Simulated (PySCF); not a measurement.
Geometry relaxation of CH6GaNO2

The run: geometry relaxation of CH6GaNO2. Method and program: PBE0-D3(BJ)/def2-SVP geometry optimisation, gas phase (PySCF 2.14.0).

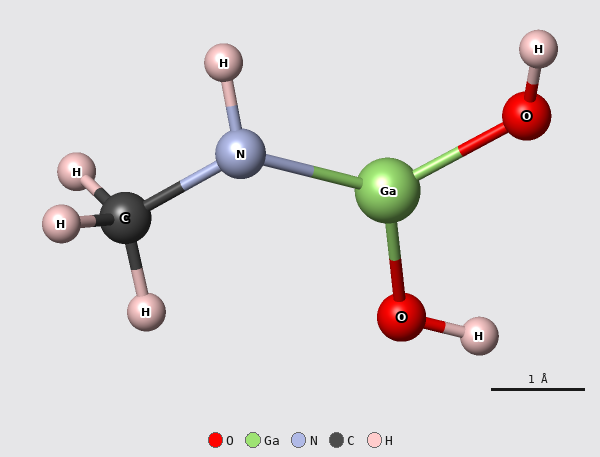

Figure 1. The starting structure (ball-and-stick view, seen at a tilt). Sticks mark near contacts. Bond lengths as drawn: C–H 1.08 to 1.11 Å, C–N 1.49 Å, Ga–N 1.86 Å, Ga–O 1.74 Å, H–N 1.01 Å and H–O 0.93 to 0.98 Å.

### Results in brief

| quantity | value |
| --- | --- |
| outcome | converged |
| total energy | −2170.883310 hartree |
| dipole moment | 2.12 D |
| point group | C1 |
| hardware | 1 CPU thread, shared host |
| wall time | 69 s |
| peak memory | 0.61 GiB |

### Input file
```
{"job": {"xc": "PBE0", "basis": "def2-SVP", "d3": "d3bj", "grid": 2, "kind": "geom", "shake": 0.01}, "charge": 0, "multiplicity": 1}
O     -0.620213    -1.896038    -0.875436
Ga     0.590016    -0.692655    -0.544357
O      2.173006    -1.099593    -1.129610
N      0.253830     0.770978     0.546897
C     -1.162674     1.071658     0.904443
H     -0.372975    -2.653500    -1.353518
H      2.995124    -0.596068    -0.951419
H      0.738474     1.622322     0.298371
H     -1.714528     0.150849     1.033541
H     -1.166316     1.588414     1.890846
H     -1.681055     1.705133     0.190540
```

The first line tells a small driver script what to run in PySCF; the rest is the geometry in Å.

Command:
```bash
OMP_NUM_THREADS=1 python <driver script> task.json out
```

### Output
```
step   0  E = -2170.87380247  max force = 0.041188
step   1  E = -2170.88053510  max force = 0.022717
step   2  E = -2170.88217348  max force = 0.005581
step   3  E = -2170.88266077  max force = 0.003843
step   4  E = -2170.88284163  max force = 0.002765
step   5  E = -2170.88299396  max force = 0.001967
step   6  E = -2170.88309382  max force = 0.002042
step   7  E = -2170.88318985  max force = 0.001154
step   8  E = -2170.88324083  max force = 0.000849
step   9  E = -2170.88326853  max force = 0.000609
step  10  E = -2170.88328871  max force = 0.000694
step  11  E = -2170.88330211  max force = 0.000511
step  12  E = -2170.88331018  max force = 0.000389
optimisation converged
```

### Trajectory as extended XYZ (Å, eV, eV/Å), 13 frames, from step=0 to step=12
```
11
Properties=species:S:1:pos:R:3:forces:R:3 step=0 energy=-59072.48504
O    -0.6202   -1.8960   -0.8754   -1.4685   0.9622   0.8847
Ga    0.5900   -0.6927   -0.5444   -0.0717   1.4498   1.0710
O     2.1730   -1.0996   -1.1296    2.1180   0.0699  -0.4533
N     0.2538    0.7710    0.5469   -1.4132  -0.5982  -0.5040
C    -1.1627    1.0717    0.9044    1.8477   0.2281   0.7783
H    -0.3730   -2.6535   -1.3535    0.6397  -1.4862  -0.9593
H     2.9951   -0.5961   -0.9514   -1.0981  -0.4157  -0.0733
H     0.7385    1.6223    0.2984    0.2706   0.1347   0.0214
H    -1.7145    0.1509    1.0335   -0.3469  -0.5386  -0.0296
H    -1.1663    1.5884    1.8908   -0.1678  -0.0866  -0.2834
H    -1.6811    1.7051    0.1905   -0.3097   0.2805  -0.4525
11
Properties=species:S:1:pos:R:3:forces:R:3 step=1 energy=-59072.66824
O    -0.6605   -1.9354   -0.7709    0.4801   0.3660   0.0635
Ga    0.6312   -0.7052   -0.4966    0.2465  -1.1682  -0.5945
O     2.2932   -1.1141   -1.1263   -1.0723   0.1284   0.2743
N     0.2011    0.7497    0.4570    0.0923   0.6550  -0.0449
C    -1.1512    1.0753    0.8391   -0.3143  -0.1522  -0.0049
H    -0.3185   -2.7025   -1.2432   -0.0311   0.0071   0.0312
H     2.8871   -0.4257   -0.8290    0.4459   0.1914   0.0294
H     0.7689    1.5805    0.3139    0.0462  -0.1038   0.1444
H    -1.7417    0.1489    0.9339    0.0068   0.0817  -0.0119
H    -1.1910    1.5777    1.8197    0.0330   0.0414   0.0592
H    -1.6859    1.7219    0.1129    0.0670  -0.0468   0.0542
11
Properties=species:S:1:pos:R:3:forces:R:3 step=2 energy=-59072.71283
O    -0.6411   -1.9474   -0.7685    0.1694   0.0901   0.0011
Ga    0.6298   -0.7202   -0.5091    0.0487  -0.1830  -0.0211
O     2.2744   -1.1064   -1.1292   -0.2608   0.2870   0.2042
N     0.1945    0.7589    0.4495   -0.0457   0.0159  -0.2278
C    -1.1635    1.0811    0.8375    0.0349  -0.0255   0.0260
H    -0.2987   -2.7214   -1.2280   -0.0380  -0.0115   0.0168
H     2.9042   -0.4301   -0.8511    0.0378  -0.1348  -0.0914
H     0.7810    1.5798    0.3416    0.0139  -0.0419   0.1010
H    -1.7648    0.1625    0.9140    0.0288  -0.0037  -0.0121
H    -1.1954    1.5678    1.8289    0.0001   0.0007  -0.0007
H    -1.6876    1.7465    0.1249    0.0109   0.0068   0.0039
11
Properties=species:S:1:pos:R:3:forces:R:3 step=3 energy=-59072.72609
O    -0.6295   -1.9526   -0.7556   -0.0261  -0.0769  -0.0295
Ga    0.6257   -0.7220   -0.5085   -0.0077   0.1196   0.1415
O     2.2576   -1.0831   -1.1274    0.1215   0.1028   0.0136
N     0.1883    0.7605    0.4403   -0.0711  -0.0515  -0.1976
C    -1.1681    1.0812    0.8285    0.0780   0.0159   0.0616
H    -0.2928   -2.7357   -1.2029   -0.0265  -0.0043   0.0099
H     2.9151   -0.4243   -0.8762   -0.0436  -0.0959  -0.0538
H     0.7915    1.5720    0.3744    0.0266  -0.0044   0.0693
H    -1.7717    0.1634    0.8761   -0.0132  -0.0153  -0.0001
H    -1.2021    1.5433    1.8320   -0.0238  -0.0098  -0.0073
H    -1.6814    1.7683    0.1299   -0.0142   0.0197  -0.0077
11
Properties=species:S:1:pos:R:3:forces:R:3 step=4 energy=-59072.73101
O    -0.6178   -1.9631   -0.7469   -0.0543  -0.0542  -0.0097
Ga    0.6268   -0.7211   -0.5047   -0.0036   0.1166   0.1271
O     2.2553   -1.0701   -1.1315    0.1175  -0.0245  -0.0540
N     0.1808    0.7630    0.4326   -0.0999  -0.0286  -0.1422
C    -1.1744    1.0841    0.8238    0.0628   0.0088   0.0440
H    -0.2837   -2.7515   -1.1859    0.0002   0.0050   0.0017
H     2.9273   -0.4209   -0.9033   -0.0232  -0.0057  -0.0056
H     0.7966    1.5667    0.4035    0.0214  -0.0078   0.0476
H    -1.7846    0.1694    0.8464   -0.0104  -0.0081  -0.0036
H    -1.2136    1.5229    1.8374   -0.0076  -0.0105  -0.0005
H    -1.6800    1.7915    0.1391   -0.0030   0.0090  -0.0049
11
Properties=species:S:1:pos:R:3:forces:R:3 step=5 energy=-59072.73515
O    -0.6031   -1.9755   -0.7333   -0.0503  -0.0038   0.0156
Ga    0.6308   -0.7195   -0.4983    0.0405   0.0300   0.0471
O     2.2574   -1.0568   -1.1390    0.0395  -0.1012  -0.0646
N     0.1681    0.7663    0.4192   -0.0644   0.0254  -0.0747
C    -1.1832    1.0864    0.8174    0.0038  -0.0006   0.0326
H    -0.2680   -2.7677   -1.1635    0.0230   0.0044  -0.0110
H     2.9378   -0.4094   -0.9391   -0.0084   0.0616   0.0288
H     0.7999    1.5573    0.4417    0.0147  -0.0104   0.0228
H    -1.8034    0.1776    0.8040   -0.0036   0.0037  -0.0066
H    -1.2257    1.4888    1.8458   -0.0003  -0.0081   0.0062
H    -1.6778    1.8234    0.1555    0.0057  -0.0012   0.0038
11
Properties=species:S:1:pos:R:3:forces:R:3 step=6 energy=-59072.73787
O    -0.5910   -1.9842   -0.7214   -0.0303   0.0211   0.0230
Ga    0.6366   -0.7185   -0.4946    0.0430  -0.0287  -0.0042
O     2.2622   -1.0501   -1.1454   -0.0112  -0.1050  -0.0405
N     0.1573    0.7707    0.4035   -0.0280   0.0549  -0.0278
C    -1.1906    1.0866    0.8133   -0.0243  -0.0123   0.0195
H    -0.2515   -2.7767   -1.1473    0.0249   0.0034  -0.0161
H     2.9387   -0.3933   -0.9653    0.0009   0.0768   0.0331
H     0.8010    1.5494    0.4698    0.0053  -0.0058   0.0056
H    -1.8184    0.1839    0.7669    0.0023   0.0070  -0.0080
H    -1.2335    1.4532    1.8550    0.0057  -0.0070   0.0078
H    -1.6779    1.8499    0.1759    0.0117  -0.0043   0.0077
11
Properties=species:S:1:pos:R:3:forces:R:3 step=7 energy=-59072.74048
O    -0.5795   -1.9907   -0.7087    0.0032   0.0261   0.0156
Ga    0.6443   -0.7176   -0.4932    0.0119  -0.0593  -0.0295
O     2.2706   -1.0450   -1.1490   -0.0298  -0.0567  -0.0002
N     0.1457    0.7786    0.3802    0.0255   0.0572   0.0026
C    -1.1976    1.0830    0.8100   -0.0379  -0.0207   0.0098
H    -0.2336   -2.7810   -1.1341    0.0113   0.0022  -0.0147
H     2.9313   -0.3669   -0.9871    0.0017   0.0499   0.0172
H     0.7995    1.5432    0.4934   -0.0033   0.0025  -0.0110
H    -1.8314    0.1873    0.7251    0.0036   0.0066  -0.0073
H    -1.2365    1.4038    1.8670    0.0035  -0.0058   0.0077
H    -1.6803    1.8763    0.2070    0.0103  -0.0019   0.0099
11
Properties=species:S:1:pos:R:3:forces:R:3 step=8 energy=-59072.74187
O    -0.5735   -1.9924   -0.7035    0.0217   0.0133   0.0021
Ga    0.6493   -0.7166   -0.4951   -0.0223  -0.0436  -0.0171
O     2.2785   -1.0426   -1.1457   -0.0171  -0.0019   0.0210
N     0.1393    0.7869    0.3603    0.0381   0.0327   0.0098
C    -1.2008    1.0769    0.8102   -0.0187  -0.0190   0.0052
H    -0.2240   -2.7792   -1.1329   -0.0036   0.0020  -0.0084
H     2.9218   -0.3447   -0.9933    0.0024   0.0104  -0.0017
H     0.7963    1.5445    0.4977   -0.0089   0.0074  -0.0172
H    -1.8355    0.1849    0.7003    0.0021   0.0027  -0.0068
H    -1.2331    1.3642    1.8772    0.0000  -0.0062   0.0050
H    -1.6856    1.8890    0.2351    0.0063   0.0023   0.0081
11
Properties=species:S:1:pos:R:3:forces:R:3 step=9 energy=-59072.74262
O    -0.5700   -1.9919   -0.7036    0.0217  -0.0006  -0.0073
Ga    0.6513   -0.7149   -0.4979   -0.0313  -0.0143   0.0010
O     2.2846   -1.0395   -1.1387    0.0005   0.0294   0.0224
N     0.1354    0.7945    0.3449    0.0294   0.0033   0.0089
C    -1.2019    1.0700    0.8128    0.0004  -0.0104   0.0037
H    -0.2198   -2.7756   -1.1385   -0.0103   0.0021  -0.0024
H     2.9155   -0.3281   -0.9930    0.0016  -0.0168  -0.0118
H     0.7916    1.5509    0.4919   -0.0078   0.0087  -0.0178
H    -1.8351    0.1793    0.6860   -0.0018   0.0000  -0.0057
H    -1.2272    1.3321    1.8866   -0.0035  -0.0067   0.0031
H    -1.6917    1.8942    0.2602    0.0012   0.0052   0.0059
11
Properties=species:S:1:pos:R:3:forces:R:3 step=10 energy=-59072.74317
O    -0.5661   -1.9911   -0.7071    0.0101  -0.0091  -0.0106
Ga    0.6520   -0.7119   -0.5010   -0.0178   0.0105   0.0117
O     2.2898   -1.0341   -1.1310    0.0094   0.0357   0.0125
N     0.1316    0.8019    0.3317    0.0047  -0.0185   0.0102
C    -1.2027    1.0621    0.8176    0.0143   0.0009   0.0013
H    -0.2164   -2.7716   -1.1482   -0.0091   0.0015   0.0017
H     2.9129   -0.3142   -0.9925    0.0015  -0.0259  -0.0126
H     0.7851    1.5599    0.4815   -0.0043   0.0080  -0.0149
H    -1.8343    0.1728    0.6746   -0.0036  -0.0016  -0.0047
H    -1.2209    1.2997    1.8974   -0.0041  -0.0067   0.0017
H    -1.6983    1.8974    0.2876   -0.0011   0.0053   0.0038
11
Properties=species:S:1:pos:R:3:forces:R:3 step=11 energy=-59072.74354
O    -0.5613   -1.9907   -0.7124   -0.0041  -0.0085  -0.0075
Ga    0.6522   -0.7082   -0.5038    0.0052   0.0199   0.0109
O     2.2931   -1.0268   -1.1268    0.0066   0.0215  -0.0006
N     0.1277    0.8071    0.3235   -0.0135  -0.0263   0.0114
C    -1.2038    1.0551    0.8236    0.0139   0.0083  -0.0014
H    -0.2122   -2.7685   -1.1584   -0.0024   0.0007   0.0027
H     2.9141   -0.3041   -0.9948    0.0016  -0.0173  -0.0063
H     0.7779    1.5682    0.4719   -0.0003   0.0053  -0.0101
H    -1.8351    0.1682    0.6654   -0.0034  -0.0011  -0.0030
H    -1.2169    1.2702    1.9084   -0.0028  -0.0058   0.0013
H    -1.7031    1.9006    0.3139   -0.0008   0.0033   0.0027
11
Properties=species:S:1:pos:R:3:forces:R:3 step=12 energy=-59072.74376
O    -0.5565   -1.9908   -0.7175   -0.0123  -0.0025  -0.0021
Ga    0.6525   -0.7047   -0.5060    0.0200   0.0151   0.0039
O     2.2943   -1.0189   -1.1287   -0.0019   0.0023  -0.0094
N     0.1245    0.8087    0.3217   -0.0176  -0.0197   0.0110
C    -1.2051    1.0499    0.8298    0.0065   0.0092  -0.0034
H    -0.2070   -2.7665   -1.1664    0.0040  -0.0007   0.0013
H     2.9168   -0.2974   -1.0002    0.0017  -0.0023   0.0012
H     0.7720    1.5728    0.4667    0.0005   0.0021  -0.0048
H    -1.8380    0.1665    0.6583   -0.0013  -0.0005  -0.0015
H    -1.2162    1.2473    1.9180   -0.0004  -0.0040   0.0018
H    -1.7046    1.9040    0.3348    0.0008   0.0009   0.0021
```

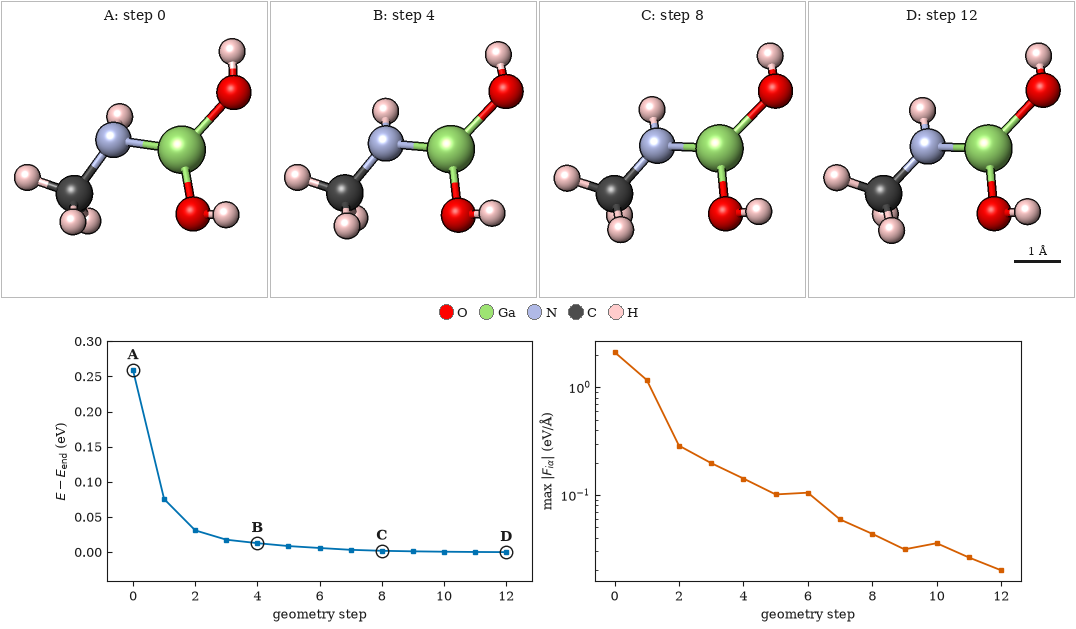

Figure 2. Frames of the relaxation (ball-and-stick view, seen at a tilt) above the curves, on which the letters mark them (steps are counted from 0).

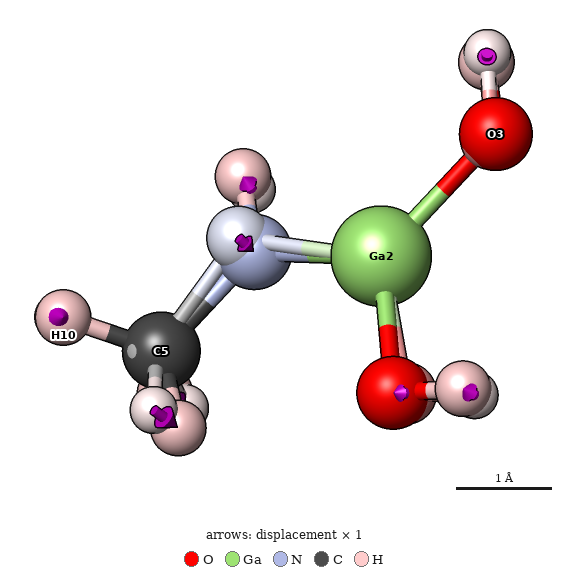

Figure 3. Start (faint) and end (solid) with the displacements as pink arrows, at true length (ball-and-stick view, seen at a tilt). The two geometries are laid on each other by the best rigid fit. After 12 geometry steps the energy has fallen by 0.259 eV. Largest force component: 2.1 eV/Å at the start, 0.02 eV/Å at the end. The largest move after the best rigid fit is that of H9, 0.38 Å. Largest moves by element: H 0.38 Å, N 0.24 Å, O 0.17 Å, C 0.06 Å, Ga 0.05 Å. Distances before and after: Ga2–N4 1.856 → 1.804 Å, N4–C5 1.492 → 1.444 Å, Ga2–O3 1.736 → 1.784 Å, O1–H6 0.929 → 0.962 Å. Among the angles that change: Ga2–O3–H7 125.7° → 114.6°, Ga2–N4–C5 118.2° → 124.8°, Ga2–O1–H6 118.5° → 113.1°. (Atoms are counted from 1 in the order of the input.)

Hardware: one thread of Intel Xeon 6975P-C. The machine was shared with other jobs.
